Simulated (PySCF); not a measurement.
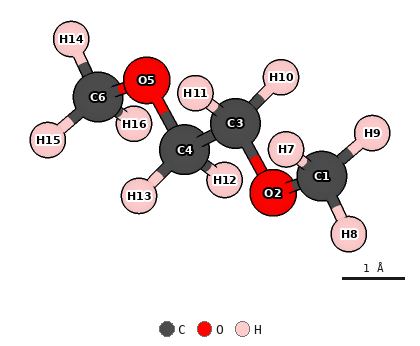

Figure 1. The structure as given in the input (ball-and-stick view, seen at an oblique angle; atoms are numbered from 1 in the order of the input). Bond lengths as drawn: C–C 1.51 Å, C–H 1.10 to 1.11 Å and C–O 1.39 Å.

Run report: C4H10O2, excited-state calculation

The run: excited-state calculation of C4H10O2 (1,2-dimethoxyethane). Method and program: TDDFT HF/def2-SVPD, vertical, gas phase, core orbitals frozen in the response (PySCF 2.14.0).

The geometry comes from this level: PBE0-D3(BJ)/def2-SVP.

**Input**
```
{"job": {"kind": "uv", "xc": "HF", "basis": "def2-SVPD", "ip": true}, "charge": 0, "multiplicity": 1}
C     -0.678704    -2.321496     1.746846
O      0.162798    -1.387503     1.149901
C     -0.509180    -0.473747     0.339553
C      0.509179     0.473749    -0.249789
O     -0.162797     1.387497    -1.060147
C      0.678704     2.321494    -1.657087
H     -1.220958    -2.931711     0.996801
H     -0.061299    -2.992069     2.360973
H     -1.434444    -1.842189     2.401103
H     -1.260100     0.106670     0.914458
H     -1.055557    -0.981542    -0.481928
H      1.055551     0.981553     0.571692
H      1.260105    -0.106670    -0.824684
H      0.061302     2.992055    -2.271230
H      1.434459     1.842189    -2.311328
H      1.220941     2.931721    -0.907039
```

The first line tells a small driver script what to run in PySCF; the rest is the geometry in Å.

Command:
```bash
OMP_NUM_THREADS=1 python <driver script> task.json out
```

**The program's output**
```
final grid: 120968 points
cycle   1  E = -306.6576416715  dE =  1.012e+00  |g| = 6.720e-01  |ddm| = 4.554e+00
cycle   2  E = -306.7494772062  dE = -9.184e-02  |g| = 3.289e-01  |ddm| = 1.106e+00
cycle   3  E = -306.7698128180  dE = -2.034e-02  |g| = 7.259e-02  |ddm| = 4.370e-01
cycle   4  E = -306.7711358331  dE = -1.323e-03  |g| = 1.624e-02  |ddm| = 1.277e-01
cycle   5  E = -306.7712123285  dE = -7.650e-05  |g| = 2.588e-03  |ddm| = 3.123e-02
cycle   6  E = -306.7712154703  dE = -3.142e-06  |g| = 5.800e-04  |ddm| = 6.386e-03
cycle   7  E = -306.7712156571  dE = -1.868e-07  |g| = 1.565e-04  |ddm| = 1.617e-03
cycle   8  E = -306.7712156698  dE = -1.271e-08  |g| = 5.073e-05  |ddm| = 3.792e-04
cycle   9  E = -306.7712156708  dE = -1.040e-09  |g| = 1.185e-05  |ddm| = 1.228e-04
cycle  10  E = -306.7712156709  dE = -7.060e-11  |g| = 2.737e-06  |ddm| = 3.375e-05
converged SCF energy = -306.7712156709

Static polarisability (au): isotropic 57.747, principal 50.942 52.460 69.837

Singlet excitations
state   eV       nm        f      main configurations
  1   9.1270    135.8   0.00000   H->L 0.48, H-1->L+1 0.26, H-1->L+6 0.09
  2   9.1624    135.3   0.10802   H-1->L 0.49, H->L+1 0.26, H->L+6 0.09
  3  10.0038    123.9   0.00000   H-1->L+6 0.26, H->L+3 0.23, H-1->L+1 0.16
  4  10.0331    123.6   0.08143   H-1->L+3 0.27, H->L+6 0.24, H->L+1 0.10
  5  10.1793    121.8   0.00000   H-1->L+2 0.25, H->L+3 0.18, H-1->L+1 0.12
  6  10.3736    119.5   0.07742   H->L+2 0.56, H-1->L+3 0.15, H-1->L+5 0.11
  7  10.5085    118.0   0.20408   H->L+4 0.74, H-1->L+7 0.16
  8  10.5734    117.3   0.00000   H-1->L+4 0.72, H->L+7 0.17
  9  10.7098    115.8   0.01050   H->L+6 0.19, H-1->L 0.18, H->L+1 0.17
 10  10.7352    115.5   0.00000   H-2->L 0.35, H-3->L+1 0.27, H-4->L 0.09

Triplet excitations (Tamm-Dancoff, eV): 8.6297 8.6783 9.3789 9.4006
Vertical ionisation energy (delta-SCF) = 10.4642 eV
```

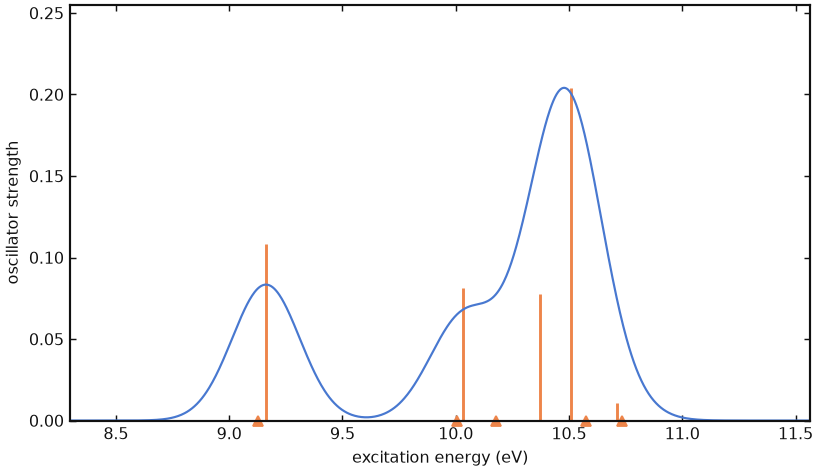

Figure 2. Computed excitations as sticks (degenerate states added up, dark ones marked on the axis), with a Gaussian envelope of 0.35 eV full width at half maximum, scaled to the tallest. Of the 10 states the lowest lies at 9.13 eV (f = 0.000); the strongest line is at 10.51 eV, or 118 nm (f = 0.204).

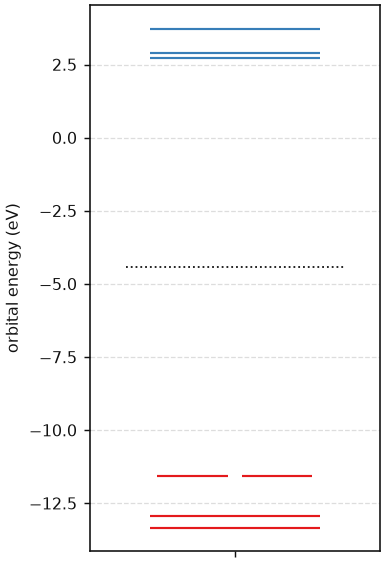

Figure 3. Orbital energies near the frontier; the dotted line parts filled from empty levels, and levels within 0.02 eV of each other stand side by side. Highest filled −11.55 eV, lowest empty 2.72 eV, 14.27 eV apart.

**Key numbers**

| quantity | value |
| --- | --- |
| outcome | converged |
| total energy | −306.771216 hartree |
| HOMO | −11.55 eV |
| LUMO | 2.72 eV |
| dipole moment | 0.00 D |
| mean polarisability | 57.75 a.u. |
| vertical ionisation energy | 10.46 eV |
| lowest singlet excitation | 9.13 eV |
| hardware | 1 CPU thread, shared host |
| wall time | 26 s |
| peak memory | 0.74 GiB |

Hardware used: one thread of Arm Neoverse N1. The machine was shared with other jobs.
